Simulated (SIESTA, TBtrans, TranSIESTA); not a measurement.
# Green-function transport: 9 atomic layers of Si(001), Si-terminated, between Al(100) leads (relaxed at zero bias, lead layers held), part 2 of 3

Aim: the current through 9 atomic layers of Si(001), Si-terminated, between Al(100) leads (relaxed at zero bias, lead layers held) as the bias grows, with the potential solved under bias. The current runs along the third cell vector; the first and last atoms are layers of the leads.

SIESTA 5.4.2, TranSIESTA 5.4.2 and TBtrans 5.4.2; LDA, numerical atomic orbitals (DZP), PseudoDojo norm-conserving files converted to PSML; Green functions with half-infinite leads (the session's first sound run).

So far. Step 2 (Relaxing the channel): The path lists 8 of the run's 9 geometries; the energy of the last one is missing from the table. From the first geometry to the last the energy changes by -1.10 eV. Step 3 (Bulk run of the lead): SIESTA lists orbital radii in bohr. The longest on the lead's atoms, 7.95 bohr, is 4.21 Å, so two such orbitals overlap up to 8.42 Å; the nearest atoms of layers two apart are 10.30 Å apart.

## Step 4: Self-consistent junction, 0 V

This step: LDA, numerical atomic orbitals (DZP), PseudoDojo norm-conserving files converted to PSML; open system by non-equilibrium Green functions (TranSIESTA 5.4.2).

System of this step: 9 atomic layers of Si(001), Si-terminated, between Al(100) leads as built, then relaxed. The cell holds 35 atoms: 26 Al and 9 Si. Its edges and angles: a = 4.040 Å, b = 4.040 Å, c = 37.334 Å, α = 90.0°, β = 90.0°, γ = 90.0°. Regions: left electrode layer, 8 atoms (8 Al); scattering region, 19 atoms (10 Al and 9 Si); right electrode layer, 8 atoms (8 Al). The structure's axis is c.

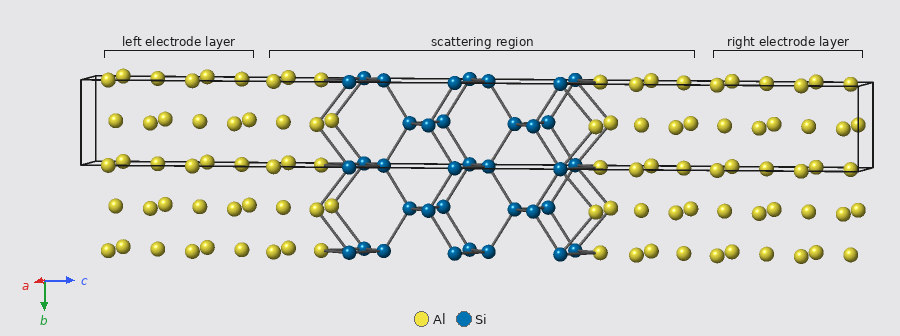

The cell of this step (aluminium yellow, silicon blue). 1×2×1 cells are drawn. Some periodic images of atoms are drawn too.

The scattering region is made self-consistent with the leads attached; the density comes from a contour in the complex plane, and the charge is free to flow in or out.

File DEV.fdf:

```
SystemLabel DEV
NumberOfAtoms 35
NumberOfSpecies 2
%block ChemicalSpeciesLabel
  1 13 Al
  2 14 Si
%endblock ChemicalSpeciesLabel
LatticeConstant 1.0 Ang
%block LatticeVectors
  4.040000 0.000000 0.000000
  0.000000 4.040000 0.000000
  0.000000 0.000000 37.333827
%endblock LatticeVectors
AtomicCoordinatesFormat Ang
%block AtomicCoordinatesAndAtomicSpecies
  0.000000 0.000000 1.010000 1
  2.020000 2.020000 1.010000 1
  2.020000 0.000000 3.030000 1
  0.000000 2.020000 3.030000 1
  0.000000 0.000000 5.050000 1
  2.020000 2.020000 5.050000 1
  2.020000 0.000000 7.070000 1
  0.000000 2.020000 7.070000 1
  0.000000 0.000000 8.950688 1
  2.020000 2.020000 9.062992 1
  2.020000 0.000000 10.887175 1
  0.000000 2.020000 11.029634 1
  0.000000 0.000000 12.587007 2
  2.020000 -0.000000 13.886383 2
  2.020000 2.020000 15.134429 2
  -0.000000 2.020000 16.392812 2
  0.000000 0.000000 17.657100 2
  2.020000 0.000000 18.921423 2
  2.020000 2.020000 20.180318 2
  0.000000 2.020000 21.429381 2
  0.000000 0.000000 22.731397 2
  2.020000 0.000000 24.291261 1
  0.000000 2.020000 24.434438 1
  0.000000 0.000000 26.385585 1
  2.020000 2.020000 26.267788 1
  2.020000 -0.000000 28.303128 1
  0.000000 2.020000 28.281997 1
  0.000000 0.000000 30.263827 1
  2.020000 2.020000 30.263827 1
  2.020000 0.000000 32.283827 1
  0.000000 2.020000 32.283827 1
  0.000000 0.000000 34.303827 1
  2.020000 2.020000 34.303827 1
  2.020000 0.000000 36.323827 1
  0.000000 2.020000 36.323827 1
%endblock AtomicCoordinatesAndAtomicSpecies
XC.Functional LDA
XC.Authors PW92
PAO.BasisSize DZP
PAO.EnergyShift 0.01 Ry
PAO.SplitNorm 0.15
Mesh.Cutoff 250 Ry
ElectronicTemperature 300 K
Spin non-polarized
MaxSCFIterations 200
SCF.MustConverge true
SCF.DM.Tolerance 0.002
SCF.H.Tolerance 0.03 eV
TS.SCF.DM.Tolerance 0.0001
TS.SCF.H.Tolerance 2.205e-04 Ry
SCF.Mixer.Method Pulay
SCF.Mixer.Weight 0.05
SCF.Mixer.History 10
WriteMullikenPop 1
%block kgrid.MonkhorstPack
  6 0 0 0.0
  0 6 0 0.0
  0 0 2 0.0
%endblock kgrid.MonkhorstPack
%block TS.Elecs
  Left
  Right
%endblock TS.Elecs
%block TS.Elec.Left
  HS ELEC.TSHS
  DM-init bulk
  chemical-potential Left
  semi-inf-direction -A3
  electrode-position 1
  bulk true
  Eta 0.0001 eV
  Out-of-core true
  tbt.Out-of-core false
%endblock TS.Elec.Left
%block TS.Elec.Right
  HS ELEC.TSHS
  DM-init bulk
  chemical-potential Right
  semi-inf-direction +A3
  electrode-position end -1
  bulk true
  Eta 0.0001 eV
  Out-of-core true
  tbt.Out-of-core false
%endblock TS.Elec.Right
%block TS.ChemPots
  Left
  Right
%endblock TS.ChemPots
%block TS.ChemPot.Left
  mu V/2
  contour.eq
    begin
      C-Left
      T-Left
    end
%endblock TS.ChemPot.Left
%block TS.Contour.C-Left
  part circle
  from -30.0 eV + V/2 to -10 kT + V/2
  points 25
  method g-legendre
%endblock TS.Contour.C-Left
%block TS.Contour.T-Left
  part tail
  from prev to inf
  points 10
  method g-fermi
%endblock TS.Contour.T-Left
%block TS.ChemPot.Right
  mu -V/2
  contour.eq
    begin
      C-Right
      T-Right
    end
%endblock TS.ChemPot.Right
%block TS.Contour.C-Right
  part circle
  from -30.0 eV - V/2 to -10 kT - V/2
  points 25
  method g-legendre
%endblock TS.Contour.C-Right
%block TS.Contour.T-Right
  part tail
  from prev to inf
  points 10
  method g-fermi
%endblock TS.Contour.T-Right
TS.Elecs.Neglect.Principal true
TS.Contours.Eq.Pole 2.5 eV
%block TS.Contours.nEq
  neq
%endblock TS.Contours.nEq
%block TS.Contour.nEq.neq
  part line
  from -|V|/2 - 5 kT to |V|/2 + 5 kT
  delta 0.02 eV
  method mid-rule
%endblock TS.Contour.nEq.neq
Diag.ParallelOverK true
SaveElectrostaticPotential true
DM.UseSaveDM true
SolutionMethod transiesta
TS.Voltage 0 eV
TS.SCF.dQ.Converge false
TS.Contours.nEq.Eta 0.005 eV
```

Command:

```
$ OMP_NUM_THREADS=1 mpirun -n 4 siesta DEV.fdf > main.scf0.out
```

The program printed:

```text
[set-up: chosen lines alone; mixer, timer, moment and ruler lines and repeats of a warning are left out throughout]
                           *  WELCOME TO SIESTA  *
reinit: Reading from file DEV.fdf
reinit: System Label: DEV
# WARNING: This information might be incomplete!
siesta: System type = bulk
initatomlists: Number of atoms, orbitals, and projectors:     35   455   630
redata: Spin configuration                          = none
redata: Mesh Cutoff                                 =   250.0000 Ry
redata: Max. number of SCF Iter                     =      200
Total number of electrons:   114.000000
siesta: k-grid: Number of k-points = 46
Electrode: Left has very few k-points in the semi-infinite direction, at least 20 is recommended.
ts: Voltage                                         =    0.0000 Volts
ts: Electronic temperature                          =  300.000000 K
ts: Solution method                                 =    BTD
ts:           >> Electrodes <<
ts: >> Left
ts:   Semi-infinite direction for electrode         = negative wrt. E3
ts:   Chemical shift                                =    0.000000 eV
ts:   Electronic temperature                        =  300.000000 K
ts:   Bulk H, S in electrode region                 =    T
ts: >> Right
ts:   Semi-infinite direction for electrode         = positive wrt. E3
ts:   Chemical shift                                =    0.000000 eV
ts:   Electronic temperature                        =  300.000000 K
ts:   Bulk H, S in electrode region                 =    T
ts:            >> Residual contour <<
ts:    Number of poles                              =   16
ts:          >> Equilibrium contour <<
 Left principal cell is perfect!
 Right principal cell is perfect!
Attempting to read DM, EDM from TSDE file... Failed...
Attempting to read DM from file... Failed...
transiesta: Initialization run using siesta
InitMesh: MESH = 40 x 40 x 360 = 576000
InitMesh: Mesh cutoff (required, used) =   250.000   256.982 Ry
[...]
iscf     Eharris(eV)        E_KS(eV)     FreeEng(eV)     dDmax    Ef(eV) dHmax(eV)
   scf:    1    -2607.602708    -2703.446601    -2703.467492  1.750022 -4.763288 32.229760
   scf:    2    -2296.177031    -2589.841051    -2589.867719  0.045014 -5.375094137.500633
   scf:    3    -2722.633521    -2710.155075    -2710.178195  0.029204 -4.841023  6.452256
   scf:    4    -2709.865007    -2710.400821    -2710.424089  0.008004 -4.837094  4.235602
   scf:    5    -2710.423896    -2710.484673    -2710.507940  0.002047 -4.840356  3.550230
   scf:    6    -2710.597023    -2710.576405    -2710.599627  0.004457 -4.878665  0.310940
   scf:    7    -2710.621192    -2710.602047    -2710.625112  0.004645 -4.901382  0.713648
   scf:    8    -2710.642999    -2710.623492    -2710.646386  0.005125 -4.927134  0.669538
   scf:    9    -2710.649006    -2710.636820    -2710.659591  0.004576 -4.952231  0.592821
   scf:   10    -2710.658456    -2710.651276    -2710.673976  0.012388 -5.034323  0.251020
   scf:   11    -2710.638503    -2710.648490    -2710.671165  0.001743 -5.043613  0.846538
   scf:   12    -2710.656086    -2710.653382    -2710.675929  0.001713 -5.055972  0.318409
   scf:   13    -2710.653772    -2710.654308    -2710.676761  0.002066 -5.070957  0.165784
   scf:   14    -2710.654590    -2710.654578    -2710.677035  0.000725 -5.075602  0.034642
   scf:   15    -2710.654618    -2710.654598    -2710.677053  0.000234 -5.077282  0.033197
   scf:   16    -2710.654733    -2710.654678    -2710.677141  0.000561 -5.080562  0.006888
SCF Convergence by DM+H criterion
max |DM_out - DM_in|         :     0.0005614194
max |H_out - H_in|      (eV) :     0.0068879365
SCF cycle converged after 16 iterations
[...]
*  WELCOME TO TRANSIESTA  *
[...]
transiesta: Initializing bulk DM in electrodes.
[...]
transiesta: Charge distribution, target =    114.00000
Total charge                  [Q]  :    114.16654
Device                        [D]  :     63.49110
Left                          [E1] :    21.61401
Left                 / device [C1] :     2.54896
Right                         [E2] :    21.61401
Right                / device [C2] :     2.51247
Other                         [O]  :      2.38599
Excess charge                [dQ]  :  1.66542E-01
ts-q:         D        E1        C1        E2        C2         dQ
ts-q:    66.205    21.614     2.410    21.614     2.564  0.279E+01
[...]
iscf     Eharris(eV)        E_KS(eV)     FreeEng(eV)     dDmax    Ef(eV) dHmax(eV)
ts-scf:    1    -3236.663429    -3249.724119    -3249.724119  0.569409 -5.080562 28.395018
ts-q:   427.768    21.614  -281.684    21.614  -440.872 -0.363E+03
ts-scf:    2  1546415.908656   530781.716987   530781.716987448.319895 -5.080562**********
ts-q:   171.154    21.614  -209.993    21.614     2.796 -0.104E+03
ts-scf:    3   475102.380506   178979.051181   178979.051181446.821236 -5.080562**********
ts-q:    68.489    21.614     2.227    21.614     2.624  0.495E+01
[... further lines left out ...]
ts-q:    63.942    21.614     2.164    21.614     2.313  0.333E-01
ts-scf:   30    -3250.561002    -3249.071922    -3249.071922  0.020155 -5.080562  0.436378
ts-q:    63.913    21.614     2.149    21.614     2.304 -0.198E-01
ts-scf:   31    -3247.894650    -3248.497400    -3248.497400  0.008297 -5.080562  0.306201
ts-q:    63.919    21.614     2.148    21.614     2.306 -0.120E-01
ts-scf:   32    -3248.671937    -3248.583856    -3248.583856  0.001537 -5.080562  0.077487
ts-q:    63.923    21.614     2.149    21.614     2.308 -0.509E-02
ts-scf:   33    -3248.737825    -3248.659849    -3248.659849  0.000858 -5.080562  0.067047
ts-q:    63.918    21.614     2.148    21.614     2.306 -0.130E-01
ts-scf:   34    -3248.484833    -3248.573774    -3248.573774  0.000914 -5.080562  0.050463
ts-q:    63.918    21.614     2.149    21.614     2.306 -0.131E-01
ts-scf:   35    -3248.569904    -3248.571859    -3248.571859  0.000565 -5.080562  0.066340
ts-q:    63.916    21.614     2.149    21.614     2.306 -0.148E-01
ts-scf:   36    -3248.531547    -3248.552105    -3248.552105  0.000749 -5.080562  0.059549
ts-q:    63.918    21.614     2.150    21.614     2.306 -0.124E-01
ts-scf:   37    -3248.604365    -3248.577886    -3248.577886  0.000472 -5.080562  0.013008
ts-q:    63.917    21.614     2.150    21.614     2.305 -0.137E-01
ts-scf:   38    -3248.545712    -3248.562016    -3248.562016  0.000288 -5.080562  0.019186
ts-q:    63.918    21.614     2.150    21.614     2.306 -0.125E-01
ts-scf:   39    -3248.586969    -3248.574300    -3248.574300  0.000147 -5.080562  0.004440
ts-q:    63.918    21.614     2.150    21.614     2.305 -0.123E-01
ts-scf:   40    -3248.576889    -3248.575557    -3248.575557  0.000164 -5.080562  0.002222
ts-q:    63.919    21.614     2.150    21.614     2.305 -0.121E-01
ts-scf:   41    -3248.578475    -3248.576990    -3248.576990  0.000080 -5.080562  0.002205
SCF Convergence by DM+H criterion
max |DM_out - DM_in|         :     0.0000796920
max |H_out - H_in|      (eV) :     0.0022051664
     Q(TS) - Q(dev)          :    -0.0121134783
SCF cycle converged after 41 iterations
[...]
siesta: E_KS(eV) =            -2711.9800
[...]
Max    0.675060    constrained
[...]
Max    0.675060    constrained
[...]
transiesta: Charge distribution, target =    114.00000
Total charge                  [Q]  :    113.98789
Device                        [D]  :     63.91851
Left                          [E1] :    21.61401
Left                 / device [C1] :     2.15000
Right                         [E2] :    21.61401
Right                / device [C2] :     2.30537
Other                         [O]  :      2.38599
Excess charge                [dQ]  : -1.21135E-02
[...]
siesta: Final energy (eV):
siesta:  Band Struct. =   -1117.964886
siesta:       Kinetic =     977.200843
siesta:       Hartree =      73.111888
siesta:         Edftu =       0.000000
siesta:       Eso     =       0.000000
siesta:    Ext. field =       0.000000
siesta:         Exch. =    -986.038336
siesta:         Corr. =    -179.395457
siesta:     Bulk bias =       0.000000
siesta:   Exch.-corr. =   -1165.433793
siesta:  Ion-electron =   -1074.836847
siesta:       Ion-ion =   -1522.022123
siesta:       Ekinion =       0.000000
siesta: D3 dispersion =       0.000000
siesta:         Total =   -2711.980032
ts:         E-dN  =       0.000000
ts:     Band Stru =    -687.255071
ts:       Kinetic =     620.276553
ts:      Ion-elec =   -1254.509515
ts:         Total =   -3248.576990
siesta:         Fermi =      -5.080562
[...]
WARNING: BASIS_ENTHALPY and BASIS_HARRIS_ENTHALPY files are deprecated. They will be removed in future releases.
[...]
Job completed
Job completed
```

The job ended after 16 min (4 MPI ranks of Intel Xeon Platinum 8259CL at 2.50GHz (Skylake/Cascade Lake), shared host; peak memory 1.7 GiB).

This step gave:

- orbitals: 455
- excess charge of the open region: -0.0121 e

The open region is not held to a fixed charge; it ends 0.012 electron under neutrality, which is small.

## Step 5: Transmission at zero bias

This step: LDA, numerical atomic orbitals (DZP), PseudoDojo norm-conserving files converted to PSML; open system by non-equilibrium Green functions (TBtrans 5.4.2).

T(E) comes from the Green function of the saved Hamiltonian with both leads attached, energy by energy.

File TBT.fdf:

```
TS.Voltage 0 eV
%block TBT.k
  12 0 0 0.0
  0 12 0 0.0
  0 0 1 0.0
%endblock TBT.k
%block TBT.Contour.line
  from -1.02 eV to 1.02 eV
  delta 0.04 eV
  method mid-rule
%endblock TBT.Contour.line
TBT.T.Bulk true
TBT.DOS.Gf true
TBT.T.Eig 0
TBT.Elecs.Eta 0.0001 eV
%include DEV.fdf
```

Command:

```
$ OMP_NUM_THREADS=1 mpirun -n 4 tbtrans TBT.fdf > main.tbt0.out
```

The program printed:

```text
[set-up: chosen lines alone; mixer, timer, moment and ruler lines and repeats of a warning are left out throughout]
                           *  WELCOME TO TBtrans  *
reinit: Reading from file TBT.fdf
reinit: System Label: DEV
tbt: Number of transport k-points = 74
tbt: Electronic temperature (reference)             =  300.0000 K
tbt: No applied bias
tbt:           >> Electrodes <<
tbt: >> Left
tbt:   Chemical shift                               =    0.000000 eV
tbt:   Electronic temperature                       =  300.000000 K
tbt:   Electrode self-energy imaginary Eta          =  0.1000E-03 eV
tbt: >> Right
tbt:   Chemical shift                               =    0.000000 eV
tbt:   Electronic temperature                       =  300.000000 K
tbt:   Electrode self-energy imaginary Eta          =  0.1000E-03 eV
ts:              >> TBtrans contour <<
 Left principal cell is perfect!
 Right principal cell is perfect!
Region (19): [A]-device
  [ 9 -- 27 ]
  [ 1 -- 8 ]
  [ 9 -- 14 ]
  [ 28 -- 35 ]
  [ 21 -- 27 ]
Region (3): [TRI] device region
tbt: [memory] sum of electrode and sparse: 23.627 MB
tbt: Estimated file size of DEV.TBT.nc: 6.602 MB
[...]
Currents (ensure entire Fermi function window):
Left -> Right, V [V] / I [A]:  0.00000     V /  0.00000     A
Left -> Right, V [V] / P [W]:  0.00000     V /  0.00000     W
```

The job ended after 3.7 min (4 MPI ranks; peak memory 0.28 GiB).

This step gave:

* transmission at the Fermi level: 0.1474
* open channels of the lead: 3.284
* conductance: 0.1505 G₀
* conductance per area: 7.14e13 S/m²

One spin. Table of transmission by energy, zero at the Fermi level:

| energy (eV) | transmission |
| --- | --- |
| -1.000 | 0.357 |
| -0.920 | 0.346 |
| -0.800 | 0.270 |
| -0.720 | 0.213 |
| -0.600 | 0.194 |
| -0.520 | 0.143 |
| -0.400 | 0.133 |
| -0.320 | 0.128 |
| -0.200 | 0.137 |
| -0.120 | 0.155 |
| 0.000 | 0.147 |
| 0.120 | 0.177 |
| 0.200 | 0.188 |
| 0.320 | 0.238 |
| 0.400 | 0.222 |
| 0.480 | 0.279 |
| 0.600 | 0.315 |
| 0.640 | 0.339 |
| 0.720 | 0.328 |
| 0.800 | 0.338 |
| 0.880 | 0.314 |
| 1.000 | 0.447 |

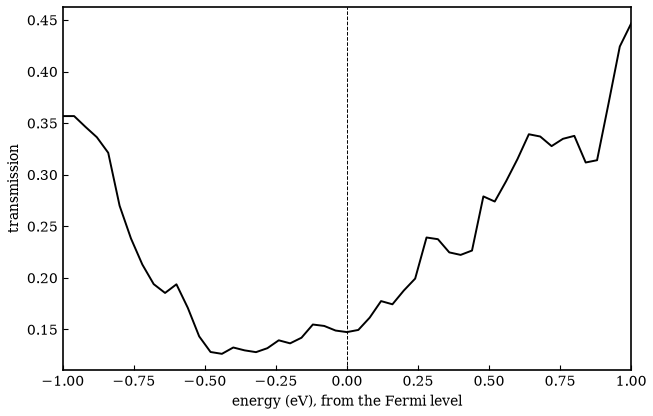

Transmission against energy.

At the mean Fermi level; k in fractions of b1, b2. Transmission by k, the first 40 of 74 rows:

| k1 | k2 | weight | t |
| --- | --- | --- | --- |
| -0.4167 | 0 | 0.01389 | 0.05524 |
| -0.3333 | 0 | 0.01389 | 0.2158 |
| -0.25 | 0 | 0.01389 | 0.3013 |
| -0.1667 | 0 | 0.01389 | 0.4991 |
| -0.08333 | 0 | 0.01389 | 1.188 |
| 0 | 0 | 0.006944 | 1.8 |
| 0.5 | 0 | 0.006944 | 1.03e-4 |
| -0.4167 | 0.08333 | 0.01389 | 0.01102 |
| -0.3333 | 0.08333 | 0.01389 | 0.07414 |
| -0.25 | 0.08333 | 0.01389 | 0.07561 |
| -0.1667 | 0.08333 | 0.01389 | 0.03391 |
| -0.08333 | 0.08333 | 0.01389 | 0.3969 |
| 0 | 0.08333 | 0.01389 | 1.114 |
| 0.08333 | 0.08333 | 0.01389 | 0.3969 |
| 0.1667 | 0.08333 | 0.01389 | 0.03391 |
| 0.25 | 0.08333 | 0.01389 | 0.07561 |
| 0.3333 | 0.08333 | 0.01389 | 0.07414 |
| 0.4167 | 0.08333 | 0.01389 | 0.01102 |
| 0.5 | 0.08333 | 0.01389 | 0.009385 |
| -0.4167 | 0.1667 | 0.01389 | 0.02358 |
| -0.3333 | 0.1667 | 0.01389 | 0.03528 |
| -0.25 | 0.1667 | 0.01389 | 0.0454 |
| -0.1667 | 0.1667 | 0.01389 | 0.07153 |
| -0.08333 | 0.1667 | 0.01389 | 0.03226 |
| 0 | 0.1667 | 0.01389 | 0.4819 |
| 0.08333 | 0.1667 | 0.01389 | 0.03226 |
| 0.1667 | 0.1667 | 0.01389 | 0.07153 |
| 0.25 | 0.1667 | 0.01389 | 0.0454 |
| 0.3333 | 0.1667 | 0.01389 | 0.03528 |
| 0.4167 | 0.1667 | 0.01389 | 0.02358 |
| 0.5 | 0.1667 | 0.01389 | 0.02816 |
| -0.4167 | 0.25 | 0.01389 | 0.09093 |
| -0.3333 | 0.25 | 0.01389 | 0.05365 |
| -0.25 | 0.25 | 0.01389 | 0.06944 |
| -0.1667 | 0.25 | 0.01389 | 0.04891 |
| -0.08333 | 0.25 | 0.01389 | 0.07256 |
| 0 | 0.25 | 0.01389 | 0.2911 |
| 0.08333 | 0.25 | 0.01389 | 0.07256 |
| 0.1667 | 0.25 | 0.01389 | 0.04891 |
| 0.25 | 0.25 | 0.01389 | 0.06944 |

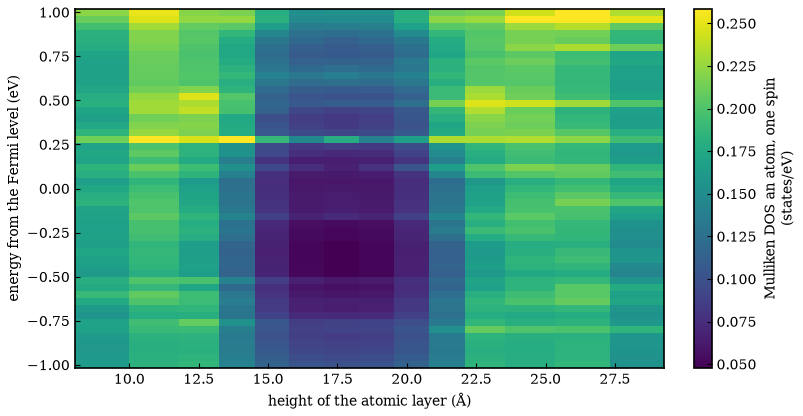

Mulliken DOS an atom, one spin over height of the atomic layer and energy from the Fermi level.

One spin. Open channels of the lead against energy, zero at the Fermi level:

| energy (eV) | open channels of the lead |
| --- | --- |
| -1.000 | 3.09 |
| -0.920 | 3.14 |
| -0.800 | 3.09 |
| -0.720 | 3.03 |
| -0.600 | 3.12 |
| -0.520 | 3.01 |
| -0.400 | 3.06 |
| -0.320 | 3.20 |
| -0.200 | 3.26 |
| -0.120 | 3.31 |
| 0.000 | 3.28 |
| 0.120 | 3.28 |
| 0.200 | 3.12 |
| 0.320 | 3.41 |
| 0.400 | 3.35 |
| 0.480 | 3.44 |
| 0.600 | 3.64 |
| 0.720 | 3.60 |
| 0.800 | 3.66 |
| 0.880 | 3.55 |
| 1.000 | 3.71 |

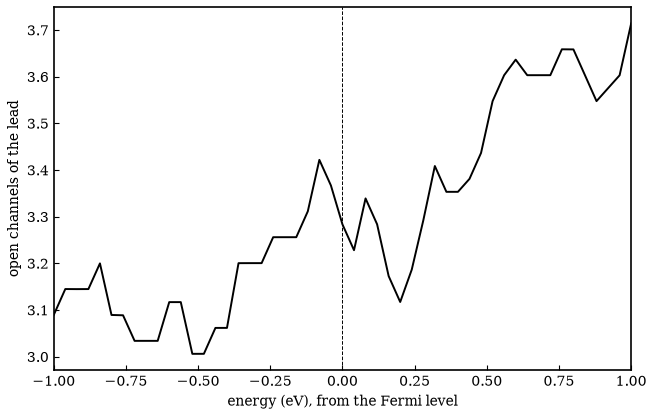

Open channels of the lead against energy.

The density of states, device has structure finer than the step of the table below, so its rows give means over 0.1 eV, whole bins alone (the curve runs from -1 to 1 eV). Peaks (eV: height): -0.80: 3.04, -0.64: 2.91, -0.08: 2.93, 0.12: 3.14, 0.28: 4.06, 0.48: 3.62, 0.96: 4.20.

One spin; device region. Density of states, device against energy, zero at the Fermi level; means over each step:

| energy (eV) | density of states, device (states/eV) |
| --- | --- |
| -0.9 | 2.83 |
| -0.8 | 2.93 |
| -0.7 | 2.77 |
| -0.6 | 2.85 |
| -0.5 | 2.66 |
| -0.4 | 2.60 |
| -0.3 | 2.63 |
| -0.2 | 2.78 |
| -0.1 | 2.89 |
| 0.0 | 2.78 |
| 0.1 | 2.95 |
| 0.2 | 2.96 |
| 0.3 | 3.49 |
| 0.4 | 3.20 |
| 0.5 | 3.42 |
| 0.6 | 3.28 |
| 0.7 | 3.27 |
| 0.8 | 3.37 |
| 0.9 | 3.67 |

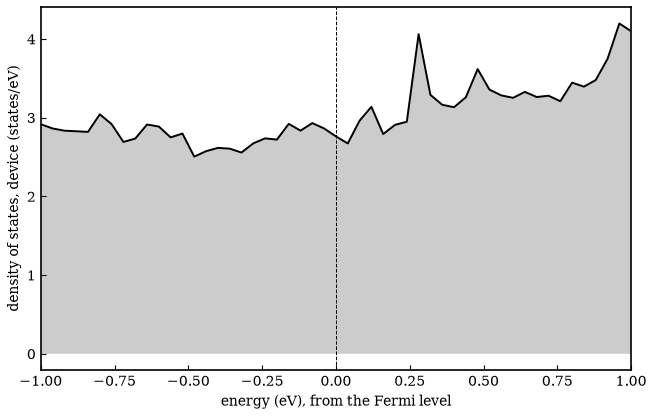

Density of states, device against energy.

The conductance is 0.150 G0. By hand: With G0 = 2e²/h = 77.48 µS, G = 0.150 × 77.48 µS = 11.7 µS, a resistance of 85.8 kΩ a cell. Per area that is a resistance of 0.0140 Ω µm².

[end of part 2 of 3]

[Logs are printed without paths, hosts, clocks, repeated set-up lines and the standing remarks that a program may print on its own settings, such as how far it seeks lower states.]

[Hosts, paths, dates, database ids (printed as entryN), source tags and the programs' standing remarks are cut or masked in the printed files.]

[The hand estimate by Mott's formula is printed only where it lies within 25 % of the full integral.]
